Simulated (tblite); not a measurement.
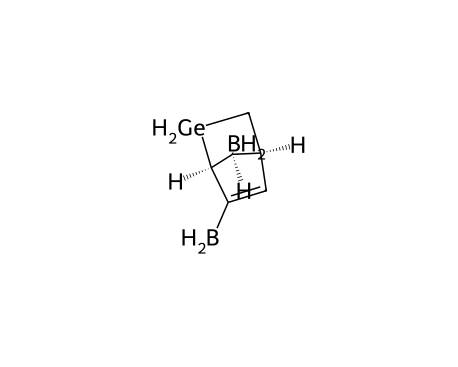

(Drawn from a calculation with tblite.)

### Write the SMILES.

BC1=C[C@@H]2[CH2][GeH2][C@H]1[C@H]2B

### Give the formula, hydrogens included.

C6H12B2Ge.

### An optimisation with GFN2-xTB gave a structure of which point group?

C1.

Timing: the GFN2-xTB harmonic vibrations run behind this (21 atoms in its input) took 1.6 s of wall time on one thread of Arm Neoverse N1, with a peak memory of 0.18 GiB. The host was shared with other jobs.
